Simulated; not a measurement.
# 1T-PbO₂ monolayer: electron bands in an electric field

1T-PbO₂ monolayer, a = 3.399 Å in the plane. Calculated with the PBE functional (a plane-wave cutoff of 420 eV and 18 × 18 × 1 k-points). The field stands at right angles to the layer. Each panel has its zero at its own valence-band top.

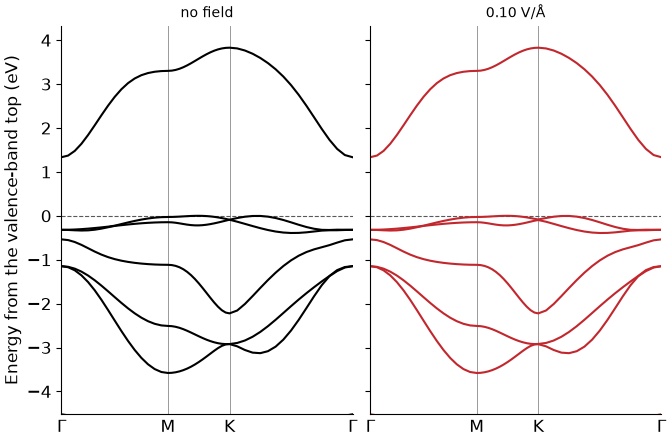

| field | gap on the path (eV) | smallest vertical gap (eV) | valence top | conduction bottom |
| --- | --- | --- | --- | --- |
| no field | 1.33 | 1.65 | between M and K (about 50 % of the way from M) | Γ |
| 0.10 V/Å | 1.33 | 1.65 | between M and K (about 50 % of the way from M) | Γ |

The gap on this path changes by less than 0.01 eV. PBE as a rule gives too small a gap, so the measured one is probably larger. Spin–orbit coupling is left out.

Measured cost of the runs behind these results (PBE-D3(BJ), PbO2, 3 atoms, k-mesh 18×18×1, cutoff 420 eV), all on 2 threads of Intel Xeon 6975P-C (Granite Rapids), shared host:

| run | wall time |
| --- | --- |
| SCF, bands and DOS | 5.2 s |
| SCF and bands | 5.7 s |
